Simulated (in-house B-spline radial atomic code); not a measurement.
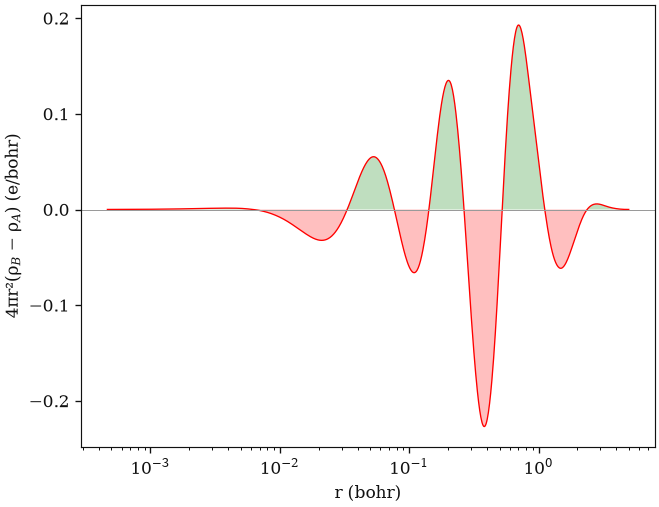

The Tc⁴⁺ ion in [Kr] 4d3 (high spin) was computed by two methods: Hartree-Fock; PBE. Both runs are non-relativistic, spin-polarised and spherical. Computed with an in-house B-spline radial code.

The plot shows the radial density of run B less that of run A; on the logarithmic r axis, areas aren't charges.

Which run is A and which is B? Where does the charge move?

Answer. A is Hartree-Fock; B is PBE. B holds 0.082 electrons more than A where the difference is positive (most at r = 0.70 bohr) and 0.082 electrons fewer where it is negative (most at r = 0.38 bohr), with no net change.

Of two timed runs behind this, the shorter needed 0.09 s of wall time and the longer 0.13 s, on one thread (processor not recorded).
